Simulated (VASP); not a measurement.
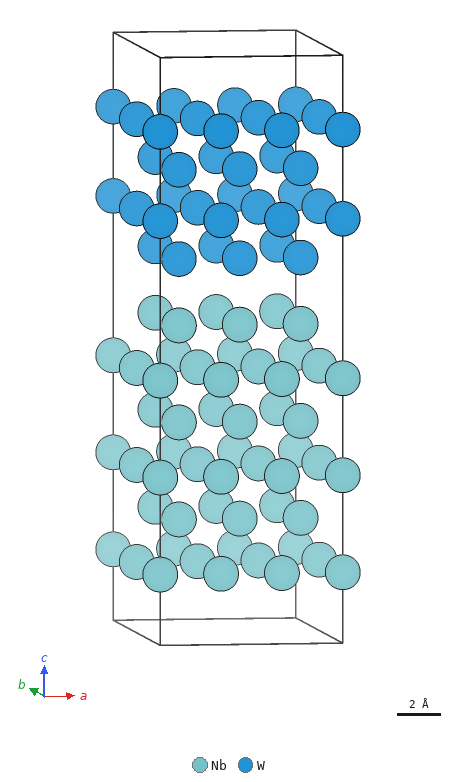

Fig. 1: The structure as given in the input (spheres-only view of the 3 × 2 repeat of the cell, with the vacuum cut short, seen slightly off an axis).

Geometry relaxation, with input and output: Nb3W2 (part 1 of 3)

- system: Nb3W2 (interface cell, 10 atoms in the cell)
- method: Kohn-Sham DFT of a periodic cell, PBE, VASP PAW PBE potentials, recommended (VASP 6.6.1)

The run did not end well.

### INCAR
```
SYSTEM = Nb3W2
PREC = Accurate
ENCUT = 520
EDIFF = 1E-7
ISMEAR = 1
SIGMA = 0.1
LREAL = .False.
LASPH = .True.
NELM = 120
ALGO = Normal
ISIF = 2
LWAVE = .False.
LCHARG = .False.
LDIPOL = .True.
IDIPOL = 3
DIPOL = 0.5 0.5 0.502
GGA = PE
IBRION = 2
NSW = 90
EDIFFG = -0.02
```

### KPOINTS
```
regular mesh
0
Gamma
  12 12 1
  0 0 0
```

### POSCAR
```
Nb3W2
1.0
    2.8655568500      0.0000000000      0.0000000000
   -0.9551856200      2.7016728600      0.0000000000
    0.0000000000      0.0000000000     33.3594722200
Nb W
6 4
Selective dynamics
Direct
    0.0000000000      0.0000000000      0.1798589600  F F F
    0.5000000000      0.5000000000      0.2499942900  T T T
    0.0000000000      0.0000000000      0.3201326600  T T T
    0.5000000000      0.5000000000      0.3902679900  T T T
    0.0000000000      0.0000000000      0.4604063600  T T T
    0.5000000000      0.5000000000      0.5305416900  T T T
    0.5000000000      0.5000000000      0.6264664700  T T T
    0.0000000000      0.0000000000      0.6910256700  T T T
    0.5000000000      0.5000000000      0.7555848700  T T T
    0.0000000000      0.0000000000      0.8201410400  T T T
```

Machine: 1 thread of Intel Xeon @ 2.90GHz (Ice Lake), 64 GiB of memory available, shared host.

Run as:
```bash
cat potpaw_PBE.64/Nb_sv/POTCAR potpaw_PBE.64/W_sv/POTCAR > POTCAR
mpirun -np 1 vasp_std > vasp.out
```

### OSZICAR
```
N       E                     dE             d eps       ncg     rms          rms(c)
DAV:   1     0.194194398365E+04    0.19419E+04   -0.77462E+04  7328   0.175E+03
DAV:   2     0.566345521385E+02   -0.18853E+04   -0.18452E+04  7464   0.697E+02
DAV:   3    -0.100806210970E+03   -0.15744E+03   -0.14993E+03 11256   0.161E+02
DAV:   4    -0.116434903802E+03   -0.15629E+02   -0.15248E+02 10920   0.410E+01
DAV:   5    -0.118030750722E+03   -0.15958E+01   -0.15727E+01 12192   0.103E+01    0.381E+01
DAV:   6    -0.169212933125E+04   -0.15741E+04   -0.13300E+04 12552   0.238E+02    0.280E+02
DAV:   7    -0.213733474812E+04   -0.44521E+03   -0.27623E+03  9784   0.204E+02    0.274E+02
DAV:   8    -0.827762160094E+03    0.13096E+04   -0.76733E+02 10680   0.962E+01    0.119E+02
DAV:   9    -0.117409168970E+02    0.81602E+03   -0.35774E+03 11384   0.897E+01    0.524E+01
DAV:  10    -0.953224202696E+02   -0.83582E+02   -0.11872E+03 10280   0.982E+01    0.334E+01
DAV:  11    -0.364700238817E+03   -0.26938E+03   -0.25988E+03 10920   0.792E+01    0.822E+01
DAV:  12    -0.155053340516E+03    0.20965E+03   -0.10001E+03 10408   0.862E+01    0.392E+01
DAV:  13    -0.151744506288E+03    0.33088E+01   -0.14154E+02 10224   0.330E+01    0.341E+01
DAV:  14    -0.164929827090E+03   -0.13185E+02   -0.46020E+01 10264   0.198E+01    0.343E+01
DAV:  15    -0.147562755539E+03    0.17367E+02   -0.15145E+01 10696   0.774E+00    0.294E+01
DAV:  16    -0.131301504475E+03    0.16261E+02   -0.15738E+01  9280   0.711E+00    0.256E+01
DAV:  17    -0.127339044666E+03    0.39625E+01   -0.30812E+00  9544   0.573E+00    0.242E+01
DAV:  18    -0.122891124313E+03    0.44479E+01   -0.46498E+00  9976   0.651E+00    0.230E+01
DAV:  19    -0.120652397468E+03    0.22387E+01   -0.30264E+00  9648   0.657E+00    0.221E+01
DAV:  20    -0.118529673956E+03    0.21227E+01   -0.23766E+00  9752   0.420E+00    0.216E+01
DAV:  21    -0.121154626755E+03   -0.26250E+01   -0.33215E+00 10240   0.403E+00    0.228E+01
DAV:  22    -0.117847373795E+03    0.33073E+01   -0.47356E+00 10064   0.489E+00    0.219E+01
DAV:  23    -0.116856807978E+03    0.99057E+00   -0.15051E+00  9720   0.386E+00    0.223E+01
DAV:  24    -0.117329739366E+03   -0.47293E+00   -0.32711E-01  9960   0.155E+00    0.223E+01
DAV:  25    -0.117736639284E+03   -0.40690E+00   -0.76582E-02  9896   0.717E-01    0.224E+01
DAV:  26    -0.117682522232E+03    0.54117E-01   -0.96713E-03  9888   0.317E-01    0.224E+01
DAV:  27    -0.117643315179E+03    0.39207E-01   -0.14917E-03 10640   0.123E-01    0.224E+01
DAV:  28    -0.117916938367E+03   -0.27362E+00   -0.88458E-02  8928   0.816E-01    0.226E+01
DAV:  29    -0.119012580336E+03   -0.10956E+01   -0.15532E-01  9192   0.791E-01    0.230E+01
DAV:  30    -0.119070297389E+03   -0.57717E-01   -0.11092E-02  9456   0.365E-01    0.230E+01
DAV:  31    -0.119772023153E+03   -0.70173E+00   -0.74603E-02  8416   0.106E+00    0.233E+01
DAV:  32    -0.120374421253E+03   -0.60240E+00   -0.30459E-02 10192   0.619E-01    0.235E+01
DAV:  33    -0.120234078081E+03    0.14034E+00   -0.30124E-03  8560   0.195E-01    0.235E+01
DAV:  34    -0.121126325946E+03   -0.89225E+00   -0.47364E-02  8400   0.624E-01    0.236E+01
DAV:  35    -0.121692003749E+03   -0.56568E+00   -0.23767E-02  8888   0.385E-01    0.237E+01
DAV:  36    -0.121665528503E+03    0.26475E-01   -0.73935E-03  8408   0.266E-01    0.237E+01
DAV:  37    -0.124450245725E+03   -0.27847E+01   -0.45715E-01  7280   0.171E+00    0.242E+01
DAV:  38    -0.126386212286E+03   -0.19360E+01   -0.11693E+00  8768   0.244E+00    0.246E+01
DAV:  39    -0.125993597969E+03    0.39261E+00   -0.71898E-02  9232   0.803E-01    0.244E+01
DAV:  40    -0.126252843995E+03   -0.25925E+00   -0.31676E-02 10024   0.558E-01    0.244E+01
DAV:  41    -0.131020310258E+03   -0.47675E+01   -0.18597E+00  7640   0.315E+00    0.249E+01
DAV:  42    -0.131056471647E+03   -0.36161E-01   -0.11361E-01  9856   0.860E-01    0.249E+01
DAV:  43    -0.131312301393E+03   -0.25583E+00   -0.32146E-02 11488   0.400E-01    0.250E+01
DAV:  44    -0.132605651104E+03   -0.12933E+01   -0.84197E-02  8256   0.683E-01    0.253E+01
DAV:  45    -0.138237205040E+03   -0.56316E+01   -0.18745E+00  8600   0.318E+00    0.261E+01
DAV:  46    -0.139667707335E+03   -0.14305E+01   -0.20063E-01 10232   0.110E+00    0.263E+01
DAV:  47    -0.139992085714E+03   -0.32438E+00   -0.15416E-02 11552   0.336E-01    0.264E+01
DAV:  48    -0.140243000211E+03   -0.25091E+00   -0.35591E-03 10040   0.149E-01    0.264E+01
DAV:  49    -0.135528418465E+03    0.47146E+01   -0.46791E-01  8000   0.174E+00    0.255E+01
DAV:  50    -0.139585320305E+03   -0.40569E+01   -0.16032E-01  8616   0.136E+00    0.263E+01
DAV:  51    -0.164122450069E+03   -0.24537E+02   -0.20989E+02  8968   0.538E+01    0.422E+01
DAV:  52    -0.165250621179E+03   -0.11282E+01   -0.50462E+01 10800   0.189E+01    0.419E+01
DAV:  53    -0.158862193835E+03    0.63884E+01   -0.65462E+00 10344   0.851E+00    0.402E+01
DAV:  54    -0.137850168280E+03    0.21012E+02   -0.21980E+01  9408   0.753E+00    0.336E+01
DAV:  55    -0.121073583599E+03    0.16777E+02   -0.32018E+01  9312   0.107E+01    0.260E+01
DAV:  56    -0.116590631417E+03    0.44830E+01   -0.61507E+01  9408   0.183E+01    0.192E+01
DAV:  57    -0.116503246063E+03    0.87385E-01   -0.12604E+01  9688   0.924E+00    0.164E+01
DAV:  58    -0.114703795762E+03    0.17995E+01   -0.18380E+01  9008   0.807E+00    0.147E+01
DAV:  59    -0.113948373785E+03    0.75542E+00   -0.48974E+00  9904   0.682E+00    0.125E+01
DAV:  60    -0.111976647198E+03    0.19717E+01   -0.10992E+01  9448   0.976E+00    0.109E+01
DAV:  61    -0.112767066426E+03   -0.79042E+00   -0.54386E+00 10808   0.754E+00    0.113E+01
DAV:  62    -0.110885380535E+03    0.18817E+01   -0.47410E+00  9432   0.438E+00    0.969E+00
DAV:  63    -0.110506170197E+03    0.37921E+00   -0.44370E-01 10608   0.183E+00    0.902E+00
DAV:  64    -0.110237955907E+03    0.26821E+00   -0.20326E-01 10000   0.181E+00    0.861E+00
DAV:  65    -0.109478934174E+03    0.75902E+00   -0.24493E+00 10176   0.372E+00    0.727E+00
DAV:  66    -0.109295809111E+03    0.18313E+00   -0.79233E-01 10504   0.266E+00    0.668E+00
DAV:  67    -0.109208144427E+03    0.87665E-01   -0.91803E-02 10152   0.124E+00    0.610E+00
DAV:  68    -0.109000869415E+03    0.20728E+00   -0.11156E+00  9152   0.271E+00    0.494E+00
DAV:  69    -0.108838309725E+03    0.16256E+00   -0.42284E-01 10960   0.214E+00    0.393E+00
DAV:  70    -0.108751159150E+03    0.87151E-01   -0.31383E-01 10208   0.232E+00    0.241E+00
DAV:  71    -0.108737206213E+03    0.13953E-01   -0.79936E-02  8256   0.947E-01    0.243E+00
DAV:  72    -0.108671809983E+03    0.65396E-01   -0.12477E-01 10368   0.173E+00    0.151E+00
DAV:  73    -0.108648575581E+03    0.23234E-01   -0.50357E-02 10808   0.113E+00    0.772E-01
DAV:  74    -0.108645256326E+03    0.33193E-02   -0.33164E-02  9352   0.842E-01    0.657E-01
DAV:  75    -0.108640242217E+03    0.50141E-02   -0.32556E-02 10664   0.989E-01    0.406E-01
DAV:  76    -0.108639333285E+03    0.90893E-03   -0.10484E-02  9496   0.492E-01    0.428E-01
DAV:  77    -0.108638003941E+03    0.13293E-02   -0.54476E-03  8864   0.386E-01    0.323E-01
DAV:  78    -0.108637277889E+03    0.72605E-03   -0.23688E-03 10880   0.220E-01    0.239E-01
DAV:  79    -0.108636297754E+03    0.98013E-03   -0.49281E-03 10704   0.199E-01    0.176E-01
DAV:  80    -0.108636180201E+03    0.11755E-03   -0.27271E-04 10288   0.659E-02    0.165E-01
DAV:  81    -0.108635834909E+03    0.34529E-03   -0.59944E-04 10152   0.121E-01    0.944E-02
DAV:  82    -0.108635752230E+03    0.82679E-04   -0.18032E-04  8960   0.768E-02    0.817E-02
DAV:  83    -0.108635677323E+03    0.74907E-04   -0.10934E-04  9504   0.568E-02    0.549E-02
DAV:  84    -0.108635653544E+03    0.23779E-04   -0.65443E-05  8728   0.330E-02    0.372E-02
DAV:  85    -0.108635659558E+03   -0.60139E-05   -0.52207E-05 10288   0.353E-02    0.251E-02
DAV:  86    -0.108635642411E+03    0.17147E-04   -0.72288E-05  7888   0.215E-02    0.132E-02
DAV:  87    -0.108635647510E+03   -0.50995E-05   -0.26025E-05  8768   0.174E-02    0.110E-02
DAV:  88    -0.108635646783E+03    0.72704E-06   -0.86478E-06  7880   0.103E-02    0.492E-03
DAV:  89    -0.108635650077E+03   -0.32941E-05   -0.22496E-06  7704   0.702E-03    0.227E-03
DAV:  90    -0.108635650848E+03   -0.77028E-06   -0.83691E-07  6648   0.365E-03    0.172E-03
DAV:  91    -0.108635651326E+03   -0.47859E-06   -0.36029E-07  5392   0.256E-03    0.914E-04
DAV:  92    -0.108635651774E+03   -0.44738E-06   -0.10092E-07  4872   0.164E-03    0.554E-04
DAV:  93    -0.108635651906E+03   -0.13212E-06   -0.53856E-08  4600   0.117E-03    0.455E-04
DAV:  94    -0.108635652008E+03   -0.10182E-06   -0.27926E-08  4656   0.804E-04    0.289E-04
DAV:  95    -0.108635652054E+03   -0.46864E-07   -0.20144E-08  4504   0.718E-04
   1 F= -.10863565E+03 E0= -.10863481E+03  d E =-.108636E+03
       N       E                     dE             d eps       ncg     rms          rms(c)
DAV:   1    -0.108406428929E+03    0.22922E+00   -0.23936E+01  7968   0.352E+01    0.146E+00
DAV:   2    -0.109330373720E+03   -0.92394E+00   -0.69852E+00  7544   0.943E+00    0.309E+00
DAV:   3    -0.110417335048E+03   -0.10870E+01   -0.21863E+01  9304   0.931E+00    0.588E+00
DAV:   4    -0.108958647244E+03    0.14587E+01   -0.15280E+01  9968   0.605E+00    0.229E+00
DAV:   5    -0.108792005207E+03    0.16664E+00   -0.20841E+00 10400   0.378E+00    0.112E+00
DAV:   6    -0.108772547858E+03    0.19457E-01   -0.77898E-01  9640   0.359E+00    0.951E-01
DAV:   7    -0.108821123130E+03   -0.48575E-01   -0.12801E+00 10224   0.317E+00    0.116E+00
DAV:   8    -0.108739025642E+03    0.82097E-01   -0.34304E-01  9648   0.205E+00    0.378E-01
DAV:   9    -0.108735227199E+03    0.37984E-02   -0.33437E-02 10064   0.104E+00    0.206E-01
DAV:  10    -0.108735129617E+03    0.97582E-04   -0.19536E-02  9568   0.533E-01    0.167E-01
DAV:  11    -0.108734070247E+03    0.10594E-02   -0.82123E-03  9648   0.377E-01    0.770E-02
DAV:  12    -0.108734014386E+03    0.55861E-04   -0.87387E-04 10624   0.168E-01    0.403E-02
DAV:  13    -0.108733999438E+03    0.14949E-04   -0.37115E-04 10152   0.123E-01    0.208E-02
DAV:  14    -0.108733986465E+03    0.12972E-04   -0.12729E-04 10312   0.613E-02    0.104E-02
DAV:  15    -0.108733993240E+03   -0.67751E-05   -0.26146E-05 10448   0.224E-02    0.134E-02
DAV:  16    -0.108733990293E+03    0.29474E-05   -0.58405E-06  9696   0.134E-02    0.959E-03
DAV:  17    -0.108733988401E+03    0.18921E-05   -0.29245E-06  7720   0.671E-03    0.656E-03
DAV:  18    -0.108733988200E+03    0.20090E-06   -0.63006E-07  6112   0.300E-03    0.558E-03
DAV:  19    -0.108733987801E+03    0.39918E-06   -0.10294E-06  5168   0.248E-03    0.383E-03
DAV:  20    -0.108733987910E+03   -0.10882E-06   -0.80220E-07  5976   0.227E-03    0.247E-03
DAV:  21    -0.108733988165E+03   -0.25541E-06   -0.39059E-07  5016   0.169E-03    0.153E-03
DAV:  22    -0.108733988713E+03   -0.54759E-06   -0.10050E-06  5760   0.244E-03    0.341E-04
DAV:  23    -0.108733989018E+03   -0.30555E-06   -0.18900E-07  5432   0.129E-03    0.610E-04
DAV:  24    -0.108733989032E+03   -0.13948E-07   -0.27228E-08  4472   0.926E-04
   2 F= -.10873399E+03 E0= -.10873378E+03  d E =-.983370E-01
       N       E                     dE             d eps       ncg     rms          rms(c)
DAV:   1    -0.108531123915E+03    0.20287E+00   -0.16702E+01  7904   0.295E+01    0.125E+00
DAV:   2    -0.109330863308E+03   -0.79974E+00   -0.58818E+00  7552   0.791E+00    0.302E+00
DAV:   3    -0.109562730048E+03   -0.23187E+00   -0.16295E+01  9208   0.770E+00    0.415E+00
DAV:   4    -0.109018163468E+03    0.54457E+00   -0.76907E+00 10160   0.548E+00    0.226E+00
DAV:   5    -0.108772088663E+03    0.24607E+00   -0.15811E+00 10168   0.363E+00    0.681E-01
DAV:   6    -0.108766059136E+03    0.60295E-02   -0.12951E-01  9592   0.201E+00    0.522E-01
DAV:   7    -0.108786305547E+03   -0.20246E-01   -0.21037E-01  9880   0.179E+00    0.665E-01
DAV:   8    -0.108776603100E+03    0.97024E-02   -0.33779E-01  9800   0.206E+00    0.573E-01
DAV:   9    -0.108770511271E+03    0.60918E-02   -0.23682E-01 10384   0.151E+00    0.403E-01
DAV:  10    -0.108760736858E+03    0.97744E-02   -0.33477E-02  9608   0.697E-01    0.105E-01
DAV:  11    -0.108760899672E+03   -0.16281E-03   -0.24454E-03 10248   0.274E-01    0.914E-02
DAV:  12    -0.108760501186E+03    0.39849E-03   -0.16306E-03  9848   0.174E-01    0.350E-02
DAV:  13    -0.108760498403E+03    0.27831E-05   -0.16073E-04 10256   0.640E-02    0.187E-02
DAV:  14    -0.108760493365E+03    0.50382E-05   -0.33700E-05 11144   0.320E-02    0.129E-02
DAV:  15    -0.108760490795E+03    0.25694E-05   -0.12757E-05 10184   0.204E-02    0.953E-03
DAV:  16    -0.108760488736E+03    0.20594E-05   -0.51647E-06 10024   0.933E-03    0.613E-03
DAV:  17    -0.108760488821E+03   -0.84769E-07   -0.10823E-06  8840   0.607E-03    0.513E-03
DAV:  18    -0.108760489211E+03   -0.39017E-06   -0.39844E-07  6032   0.390E-03    0.457E-03
DAV:  19    -0.108760489171E+03    0.39738E-07   -0.52991E-07  5112   0.255E-03
   3 F= -.10876049E+03 E0= -.10876056E+03  d E =-.124837E+00
       N       E                     dE             d eps       ncg     rms          rms(c)
DAV:   1    -0.108523045242E+03    0.23744E+00   -0.27536E+01  7744   0.335E+01    0.146E+00
DAV:   2    -0.108878308834E+03   -0.35526E+00   -0.35818E+00  6928   0.855E+00    0.109E+00
DAV:   3    -0.110919588701E+03   -0.20413E+01   -0.14813E+01 10144   0.722E+00    0.634E+00
DAV:   4    -0.110017893801E+03    0.90169E+00   -0.32328E+01 10768   0.922E+00    0.419E+00
DAV:   5    -0.108855365818E+03    0.11625E+01   -0.56159E+00 10784   0.532E+00    0.729E-01
DAV:   6    -0.108893816288E+03   -0.38450E-01   -0.61647E-01  9840   0.278E+00    0.100E+00
DAV:   7    -0.108844302074E+03    0.49514E-01   -0.29341E-01 10088   0.237E+00    0.485E-01
DAV:   8    -0.108840186607E+03    0.41155E-02   -0.34354E-02  9480   0.906E-01    0.254E-01
DAV:   9    -0.108841780634E+03   -0.15940E-02   -0.15825E-02 11448   0.644E-01    0.216E-01
DAV:  10    -0.108840497736E+03    0.12829E-02   -0.12116E-02 10648   0.609E-01    0.118E-01
DAV:  11    -0.108840196283E+03    0.30145E-03   -0.26662E-03 10344   0.283E-01    0.652E-02
DAV:  12    -0.108840099403E+03    0.96880E-04   -0.10074E-03 10376   0.166E-01    0.386E-02
DAV:  13    -0.108840096198E+03    0.32050E-05   -0.35224E-04 10168   0.934E-02    0.264E-02
DAV:  14    -0.108840075916E+03    0.20282E-04   -0.93320E-05 10824   0.489E-02    0.148E-02
DAV:  15    -0.108840069839E+03    0.60771E-05   -0.18621E-05 10576   0.188E-02    0.823E-03
DAV:  16    -0.108840073856E+03   -0.40172E-05   -0.84669E-06 10408   0.114E-02    0.102E-02
DAV:  17    -0.108840068778E+03    0.50785E-05   -0.11650E-05  8472   0.106E-02    0.494E-03
DAV:  18    -0.108840068568E+03    0.20998E-06   -0.49268E-07  6792   0.385E-03    0.421E-03
DAV:  19    -0.108840068395E+03    0.17227E-06   -0.19218E-07  5056   0.251E-03    0.377E-03
DAV:  20    -0.108840068138E+03    0.25725E-06   -0.30683E-07  4856   0.184E-03    0.284E-03
DAV:  21    -0.108840067973E+03    0.16532E-06   -0.26335E-07  4968   0.149E-03    0.207E-03
DAV:  22    -0.108840067865E+03    0.10780E-06   -0.25629E-07  4752   0.142E-03    0.131E-03
DAV:  23    -0.108840067831E+03    0.33917E-07   -0.44301E-07  5232   0.149E-03
   4 F= -.10884007E+03 E0= -.10884023E+03  d E =-.795787E-01
       N       E                     dE             d eps       ncg     rms          rms(c)
DAV:   1    -0.108213315883E+03    0.62675E+00   -0.55246E+01  7832   0.470E+01    0.220E+00
DAV:   2    -0.109305690962E+03   -0.10924E+01   -0.96738E+00  7112   0.125E+01    0.268E+00
DAV:   3    -0.117535080955E+03   -0.82294E+01   -0.54721E+01 10328   0.151E+01    0.134E+01
DAV:   4    -0.109964055655E+03    0.75710E+01   -0.66236E+01 10880   0.139E+01    0.406E+00
DAV:   5    -0.108947396275E+03    0.10167E+01   -0.74717E+00 10624   0.657E+00    0.123E+00
DAV:   6    -0.108960982726E+03   -0.13586E-01   -0.82694E-01 10624   0.347E+00    0.123E+00
DAV:   7    -0.108938347014E+03    0.22636E-01   -0.88006E-01  9840   0.329E+00    0.116E+00
DAV:   8    -0.108900434281E+03    0.37913E-01   -0.34987E-01  9832   0.206E+00    0.598E-01
DAV:   9    -0.108891777810E+03    0.86565E-02   -0.64797E-02 10136   0.116E+00    0.383E-01
```

### Parts of OUTCAR
```
SYSTEM = Nb3W2
   PREC = Accurate
   ENCUT = 520
   EDIFF = 1E-7
   ISMEAR = 1
   LREAL = .False.
   LASPH = .True.
   NELM = 120
   ISIF = 2
   GGA = PE
   IBRION = 2
   NSW = 90
   EDIFFG = -0.02

 ion  position               nearest neighbor table
   1  0.000  0.000  0.180-   2 2.87   2 2.87
   2  0.500  0.500  0.250-   1 2.87   1 2.87   3 2.87   3 2.87
   3  0.000  0.000  0.320-   4 2.87   4 2.87   2 2.87   2 2.87
   4  0.500  0.500  0.390-   3 2.87   3 2.87   5 2.87   5 2.87
   5  0.000  0.000  0.460-   6 2.87   6 2.87   4 2.87   4 2.87
   6  0.500  0.500  0.531-   5 2.87   5 2.87   7 3.20
   7  0.500  0.500  0.626-   8 2.72   8 2.72   8 3.18   8 3.18   6 3.20
   8  0.000  0.000  0.691-   9 2.72   9 2.72   7 2.72   7 2.72   9 3.18   9 3.18   7 3.18   7 3.18

   9  0.500  0.500  0.756-  10 2.72  10 2.72   8 2.72   8 2.72  10 3.18  10 3.18   8 3.18   8 3.18

  10  0.000  0.000  0.820-   9 2.72   9 2.72   9 3.18   9 3.18

  LATTYP: Found a base centered orthorhombic cell.
 ALAT       =     3.3088599969
 B/A-ratio  =     1.4142135723
 C/A-ratio  =    10.0818627115

  Lattice vectors:

 A1 = (   2.8655568500,   0.0000000000,   0.0000000000)
 A2 = (  -0.9551856200,   2.7016728600,   0.0000000000)
 A3 = (   0.0000000000,   0.0000000000,  33.3594722200)

Analysis of symmetry for initial positions (statically):
=====================================================================
 Subroutine PRICEL returns:
 Original cell was already a primitive cell.

 Routine SETGRP: Setting up the symmetry group for a
 base centered orthorhombic supercell.

 Subroutine GETGRP returns: Found  4 space group operations
 (whereof  4 operations were pure point group operations)
 out of a pool of  8 trial point group operations.
```

The PBE relaxation behind this (10 atoms in its input) was stopped at its time limit after 3.4 h of wall time on one MPI rank of Intel Xeon Platinum 8375C (Ice Lake). The machine was shared with other jobs, which can slow a run.
